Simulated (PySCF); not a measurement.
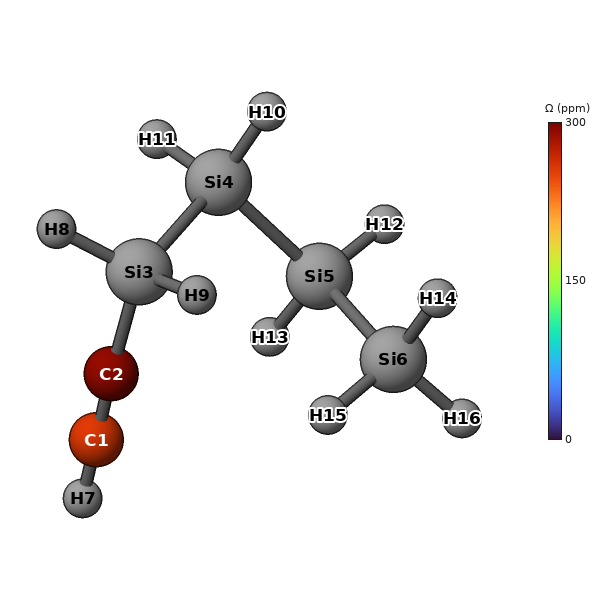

The C atoms are coloured by the span of their shielding tensor. Computed geometry: PBE0-D3(BJ)/def2-SVP optimisation. No frequency run is at hand to confirm it as a minimum. Level of theory: GIAO CAM-B3LYP/pcSseg-1 NMR shielding, non-relativistic, gas phase (PySCF 2.14.0). Principal shieldings σ11 ≤ σ22 ≤ σ33, span Ω = σ33 − σ11, skew κ = 3(σiso − σ22)/Ω.

Which C atom has the most anisotropic shielding?

Answer. C2, with a span of 291 ppm.

Give the shielding tensors of the C atoms.

```tsv
atom	σ11	σ22	σ33	σiso	Ω	κ
C1	−13.5	−11.4	243.8	72.9	257.3	0.98
C2	0.4	3.8	291.3	98.5	291.0	0.98
```

Shieldings and span in ppm.

Time and hardware: the CAM-B3LYP/pcSseg-1 NMR shielding run behind this (16 atoms in its input) needed 32 s on one thread (processor not recorded).
